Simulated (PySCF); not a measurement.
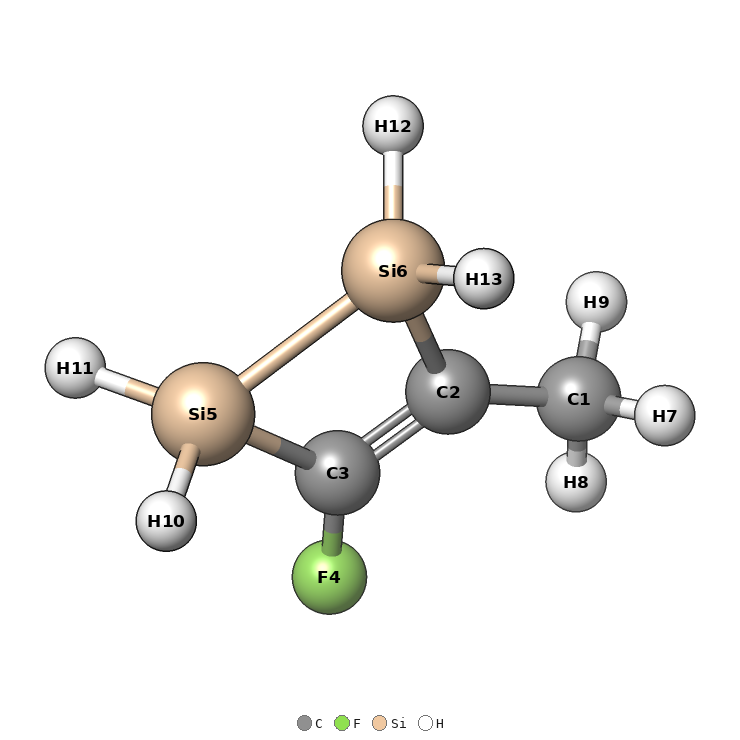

The computed structure is the end point of a GFN2-xTB optimisation. No frequency run is at hand to confirm it as a minimum. Method: B3LYP/pcJ-1 indirect spin-spin coupling, non-relativistic, gas phase (PySCF 2.14.0). Isotopes: 13C, 19F, 1H, 29Si.

Give the spin–spin coupling constants of these pairs, with the number of bonds between them: C3/F4, C3/Si5, Si6/H13, C1/Si6, C2/Si5, C2/F4, C3/Si6, F4/Si5, Si5/H13, Si5/H12, Si6/H11, F4/Si6, F4/H11, Si6/H9.

```json
{"pair": "C3, F4", "bonds apart": "1", "J (Hz)": "−433.9"}
{"pair": "C3, Si5", "bonds apart": "1", "J (Hz)": "−62.5"}
{"pair": "Si6, H13", "bonds apart": "1", "J (Hz)": "−222.8"}
{"pair": "C1, Si6", "bonds apart": "2", "J (Hz)": "−2.0"}
{"pair": "C2, Si5", "bonds apart": "2", "J (Hz)": "−21.9"}
{"pair": "C2, F4", "bonds apart": "2", "J (Hz)": "−18.4"}
{"pair": "C3, Si6", "bonds apart": "2", "J (Hz)": "−32.2"}
{"pair": "F4, Si5", "bonds apart": "2", "J (Hz)": "−25.1"}
{"pair": "Si5, H13", "bonds apart": "2", "J (Hz)": "−9.1"}
{"pair": "Si5, H12", "bonds apart": "2", "J (Hz)": "−9.1"}
{"pair": "Si6, H11", "bonds apart": "2", "J (Hz)": "−7.5"}
{"pair": "F4, Si6", "bonds apart": "3", "J (Hz)": "−48.2"}
{"pair": "F4, H11", "bonds apart": "3", "J (Hz)": "−3.7"}
{"pair": "Si6, H9", "bonds apart": "3", "J (Hz)": "−2.5"}
```

Density functionals are unreliable for couplings to fluorine, so those rows may be far off.

The geometry is semi-empirical. Around Si such bond lengths and angles can be off by a tenth of an ångström or more and by several degrees, and values that hang on the shape move with them.

Run time: the B3LYP/pcJ-1 indirect spin-spin coupling run behind this (13 atoms in its input) took 90 s of wall time on one thread of Arm Neoverse V1, with a peak memory of 0.97 GiB. The host was shared with other jobs.
